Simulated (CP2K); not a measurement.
# PM6 run of ZrI4 (SMILES [I][Zr]([I])([I])[I])

What is the energy difference between two shapes of ZrI4 at PM6? 

Program for the calculation: CP2K 2026.2.

2 further runs of the same task are left out: 1 that didn't finish, 1 set aside as unsound or not needed.

### Step 1. Starting point

The species is ZrI4 (5 atoms), meant as a singlet with charge 0. As SMILES, `[I][Zr]([I])([I])[I]`. The shape is that of a PBE0-D4/def2-TZVP optimisation.

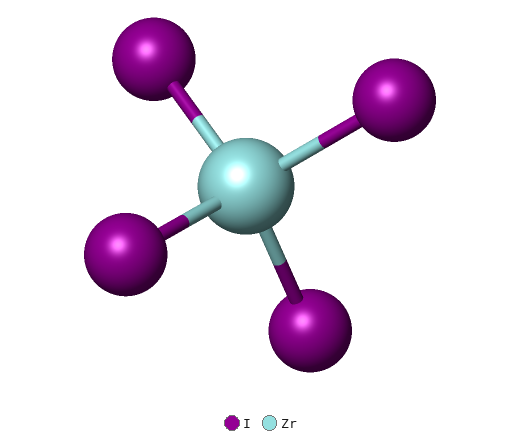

The structure, seen from a chosen angle (iodine purple, zirconium light teal).

### Step 2. Energy and forces at PM6

Contents of calc.inp:

```
&GLOBAL
 PROJECT_NAME calc
 RUN_TYPE ENERGY_FORCE
 PRINT_LEVEL MEDIUM
&END GLOBAL

&FORCE_EVAL
 METHOD QS
 &DFT
  &QS
   METHOD PM6
   EPS_DEFAULT 1.0E-10
   &SE
    &COULOMB
     CUTOFF [angstrom] 50
     RC_RANGE [angstrom] 0
    &END COULOMB
    &EXCHANGE
     CUTOFF [angstrom] 50
     RC_RANGE [angstrom] 0
    &END EXCHANGE
   &END SE
  &END QS
  &POISSON
   PERIODIC NONE
   POISSON_SOLVER ANALYTIC
  &END POISSON
  &SCF
   SCF_GUESS ATOMIC
   EPS_SCF 1.0E-07
   MAX_SCF 80
   ADDED_MOS 4
   &DIAGONALIZATION
    ALGORITHM STANDARD
   &END DIAGONALIZATION
   &MIXING
    METHOD DIRECT_P_MIXING
    ALPHA 0.4
   &END MIXING
   &SMEAR ON
    METHOD FERMI_DIRAC
    ELECTRONIC_TEMPERATURE [K] 300
   &END SMEAR
  &END SCF
  &PRINT
   &MOMENTS
    PERIODIC F
    REFERENCE COM
    MAX_MOMENT 1
   &END MOMENTS
   &MO ON
    ENERGIES T
    OCCUPATION_NUMBERS T
    NDIGITS 6
    &EACH
     QS_SCF 0
    &END EACH
    ADD_LAST NUMERIC
   &END MO
   &HIRSHFELD OFF
   &END HIRSHFELD
  &END PRINT
 &END DFT
 &SUBSYS
  &CELL
   ABC 19.8 20 20.4
   PERIODIC NONE
  &END CELL
  &COORD
   I      7.989050     8.768100    12.379600
   Zr     9.494550     9.348500    10.247200
   I     11.810950     8.021900    10.403700
   I      8.202350     8.625900     8.020400
   I      9.975750    11.978100    10.185000
  &END COORD
 &END SUBSYS
 &PRINT
  &FORCES ON
  &END FORCES
 &END PRINT
&END FORCE_EVAL
```

The run is started by

```console
$ OMP_NUM_THREADS=1 cp2k.psmp calc.inp > calc.out
```

The program printed (excerpt; [...] marks lines left out):

```text
CP2K| version string:                                       CP2K version 2026.2
[...]
 GLOBAL| Method name                                                        CP2K
[...]
 GLOBAL| Run type                                                   ENERGY_FORCE
[...]
                             - Atoms:                                          5
[...]
                             - Spherical basis functions:                     45
[...]
 Number of electrons:                                                         32
[...]
     1 P_Mix/Diag. 0.40E+00    0.0     1.77604304       -36.6971413240 -3.67E+01
[...]
    17 DIIS/Diag.  0.39E-07    0.0     0.00000008       -38.9317071163 -1.21E-13
  *** SCF run converged in    17 steps ***
  Core-core repulsion energy [eV]:                           1351.45435921292483
  Core Hamiltonian energy [eV]:                             -1764.36045997871179
  Two-electron integral energy [eV]:                        -1292.95905153343256
  Electronic energy [eV]:                                   -2410.83998574542829
  Electronic entropic energy:                                  -0.00000000000000
  Fermi energy:                                                -0.15886498709471
  Total energy [eV]:                                        -1059.38562653250324
  Atomic reference energy [eV]:                              1055.81497170835473
  Heat of formation [kcal/mol]:                               -82.34126288736290
[...]
 SE_DIPOLE| Moment [Debye]         -0.00067570      -0.00009182      -0.00023908
 SE_DIPOLE| Derivative [a.u.]       0.00000000       0.00000000       0.00000000
 ENERGY| Total FORCE_EVAL ( QS ) energy [hartree]            -38.931707116294128
 FORCES| Atomic forces [hartree/bohr]
 FORCES|   Atom     x               y               z               |f|
 FORCES|      1 -1.17056197E-02 -4.51316067E-03  1.65795698E-02   2.07911588E-02
 FORCES|      2 -2.17821606E-05 -4.08562007E-06 -2.34992125E-06   2.22862501E-05
 FORCES|      3  1.80302541E-02 -1.03259924E-02  1.21884044E-03   2.08134994E-02
 FORCES|      4 -1.00470028E-02 -5.61778949E-03 -1.73120196E-02   2.07896091E-02
 FORCES|      5  3.74415049E-03  2.04610282E-02 -4.84040661E-04   2.08064085E-02
 FORCES| Sum    -4.16333634E-17 -2.22044605E-16  1.11022302E-16
 FORCES| Total atomic force                                       2.51720272E-16
[...]
```

It took 0.44 s on 1 thread of Arm Neoverse N1, shared host; peak memory 0.14 GiB.

### Step 3. The distorted shape, same level

Contents of gas.inp:

```
&GLOBAL
    PROJECT_NAME gas
    RUN_TYPE ENERGY_FORCE
    PRINT_LEVEL MEDIUM
&END GLOBAL

&FORCE_EVAL
    METHOD Quickstep
    &DFT
        &QS
            METHOD PM6
            EPS_DEFAULT 1.0E-10
            &SE
                &COULOMB
                    CUTOFF [angstrom] 50
                    RC_RANGE [angstrom] 0
                &END COULOMB
                &EXCHANGE
                    CUTOFF [angstrom] 50
                    RC_RANGE [angstrom] 0
                &END EXCHANGE
            &END SE
        &END QS
        &POISSON
            PERIODIC NONE
            POISSON_SOLVER ANALYTIC
        &END POISSON
        &SCF
            SCF_GUESS ATOMIC
            EPS_SCF 1.0E-07
            MAX_SCF 80
            ADDED_MOS 4
            &DIAGONALIZATION
                ALGORITHM STANDARD
            &END DIAGONALIZATION
            &MIXING
                METHOD DIRECT_P_MIXING
                ALPHA 0.4
            &END MIXING
            &SMEAR ON
                METHOD FERMI_DIRAC
                ELECTRONIC_TEMPERATURE [K] 300
            &END SMEAR
        &END SCF
        &PRINT
            &MOMENTS
                PERIODIC F
                REFERENCE COM
                MAX_MOMENT 1
            &END MOMENTS
            &MO ON
                ENERGIES T
                OCCUPATION_NUMBERS T
                NDIGITS 6
                &EACH
                    QS_SCF 0
                &END EACH
                ADD_LAST NUMERIC
            &END MO
            &HIRSHFELD OFF
            &END HIRSHFELD
        &END PRINT
    &END DFT
    &SUBSYS
        &CELL
            ABC 19.8 20 20.4
            PERIODIC NONE
        &END CELL
        &COORD
            I      7.991683     8.765192    12.391752
            Zr     9.506384     9.360018    10.242716
            I     11.808317     8.017002    10.442537
            I      8.162371     8.615170     8.008248
            I      9.932027    11.982998    10.164138
        &END COORD
    &END SUBSYS
    &PRINT
        &FORCES ON
        &END FORCES
    &END PRINT
&END FORCE_EVAL
```

The run is started by

```console
$ OMP_NUM_THREADS=1 cp2k.psmp -i gas.inp -o gas.out
```

The program printed (excerpt; [...] marks lines left out):

```text
CP2K| version string:                                       CP2K version 2026.2
[...]
 GLOBAL| Method name                                                        CP2K
[...]
 GLOBAL| Run type                                                   ENERGY_FORCE
[...]
                             - Atoms:                                          5
[...]
                             - Spherical basis functions:                     45
[...]
 Number of electrons:                                                         32
[...]
     1 P_Mix/Diag. 0.40E+00    0.0     1.77800831       -36.7140632142 -3.67E+01
[...]
    23 DIIS/Diag.  0.31E-07    0.0     0.00000004       -38.9328295714  1.42E-14
  *** SCF run converged in    23 steps ***
  Core-core repulsion energy [eV]:                           1347.20098588917813
  Core Hamiltonian energy [eV]:                             -1764.64644884257564
  Two-electron integral energy [eV]:                        -1283.94141427099134
  Electronic energy [eV]:                                   -2406.61715597807142
  Electronic entropic energy:                                  -0.00000000000000
  Fermi energy:                                                -0.15951872416813
  Total energy [eV]:                                        -1059.41617008889330
  Atomic reference energy [eV]:                              1055.81497170835473
  Heat of formation [kcal/mol]:                               -83.04561408625486
[...]
 SE_DIPOLE| Moment [Debye]         -0.42843221      -0.27404977      -0.01349453
 SE_DIPOLE| Derivative [a.u.]       0.00000000       0.00000000       0.00000000
 ENERGY| Total FORCE_EVAL ( QS ) energy [hartree]            -38.932829571386876
 FORCES| Atomic forces [hartree/bohr]
 FORCES|   Atom     x               y               z               |f|
 FORCES|      1 -8.89621861E-03 -3.42245714E-03  1.24374964E-02   1.56699469E-02
 FORCES|      2 -7.89628752E-03 -7.18031886E-03 -3.23867289E-03   1.11533554E-02
 FORCES|      3  1.79971028E-02 -1.03069613E-02  1.13805794E-03   2.07707567E-02
 FORCES|      4 -5.41335322E-03 -3.29711900E-03 -9.52859217E-03   1.14441887E-02
 FORCES|      5  4.20875655E-03  2.42068563E-02 -8.08289305E-04   2.45833044E-02
 FORCES| Sum     2.98372438E-16  5.55111512E-17  2.18575158E-16
 FORCES| Total atomic force                                       3.74008956E-16
[...]
```

It took 0.48 s on 1 thread of Arm Neoverse N1, shared host; peak memory 0.14 GiB.

### Step 4. What came out

At PM6:

| quantity | value |
| --- | --- |
| first shape: total energy | -38.93171 Eh |
| first shape: dipole moment | 0.00 D |
| first shape: HOMO energy | -9.39 eV |
| first shape: LUMO energy | -3.44 eV |
| first shape: HOMO–LUMO gap | 5.94 eV |
| first shape: heat of formation at this unrelaxed shape | -82.3 kcal/mol |
| first shape: largest force on an atom | 1.070 eV/Å |
| distorted shape: total energy | -38.93283 Eh |
| distorted shape: dipole moment | 0.51 D |
| distorted shape: HOMO energy | -9.37 eV |
| distorted shape: LUMO energy | -3.46 eV |
| distorted shape: HOMO–LUMO gap | 5.90 eV |
| distorted shape: heat of formation at this unrelaxed shape | -83.0 kcal/mol |
| distorted shape: largest force on an atom | 1.264 eV/Å |
| energy change with the atoms displaced | -0.031 eV |

In words: With the atoms displaced the energy falls by 0.03 eV (0.7 kcal/mol). The first shape isn't relaxed at this level, so the change isn't measured from a minimum. The largest force (first shape) is 1.07 eV/Å: the shape isn't a stationary point for this species at this level.
